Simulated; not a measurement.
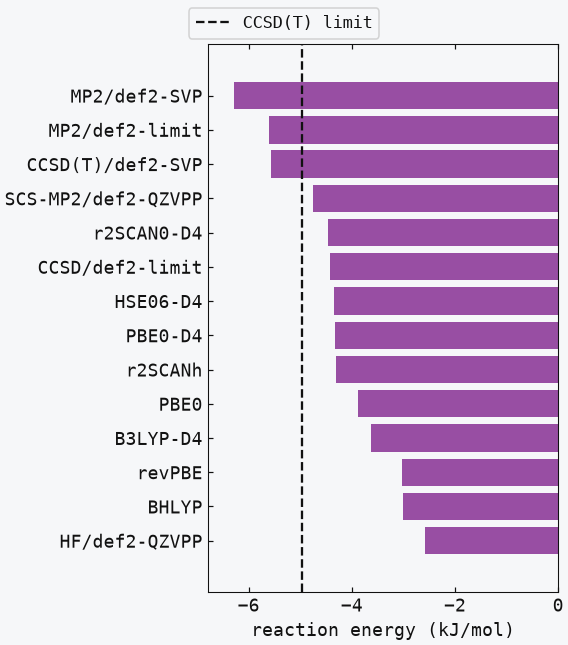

Electronic reaction energy of Si₂H₄OCl₂ ([SiH3]O[SiH](Cl)Cl) + GeH₄O ([OH][GeH3]) → GeSiH₄OCl₂ (Cl[SiH](Cl)[O][GeH3]) + SiH₄O (O[SiH3]) (SMILES in brackets) at several levels (functionals in def2-TZVPP unless a basis is named), isolated molecules at PBE0-D4 triple-zeta geometries, minima by their frequencies, no zero-point or thermal terms. The line is frozen-core CCSD(T) at the basis limit (MP2 extrapolated from triple and quadruple zeta, plus CCSD(T) less MP2 in a smaller set). No dispersion term is added to r2SCANh, PBE0, revPBE and BHLYP. The distance of MP2/def2-SVP, CCSD(T)/def2-SVP and SCS-MP2/def2-QZVPP to the limit includes basis error.

### What do zero-point energy and temperature add?

Zero-point change −0.2 kJ/mol; at 298.15 K and 1 bar the CCSD(T) limit plus thermal terms gives an enthalpy of reaction of −5.2 and a free energy of −3.5 kJ/mol (harmonic PBE0-D4 modes, ideal gas).

### Give the values.

| level | kJ/mol | less CCSD(T) limit |
| --- | --- | --- |
| MP2/def2-SVP | −6.3 | −1.3 |
| MP2/def2-limit | −5.6 | −0.6 |
| CCSD(T)/def2-SVP | −5.6 | −0.6 |
| SCS-MP2/def2-QZVPP | −4.8 | 0.2 |
| r2SCAN0-D4 | −4.5 | 0.5 |
| CCSD/def2-limit | −4.4 | 0.5 |
| HSE06-D4 | −4.3 | 0.6 |
| PBE0-D4 | −4.3 | 0.7 |
| r2SCANh | −4.3 | 0.7 |
| PBE0 | −3.9 | 1.1 |
| B3LYP-D4 | −3.6 | 1.3 |
| revPBE | −3.0 | 1.9 |
| BHLYP | −3.0 | 2.0 |
| HF/def2-QZVPP | −2.6 | 2.4 |
| CCSD(T) limit | −5.0 | 0.0 |

Caveats: no scalar relativity up to krypton; outer-core shells are correlated without core-valence functions, which makes the correlated values less sure; one conformer of each flexible molecule.
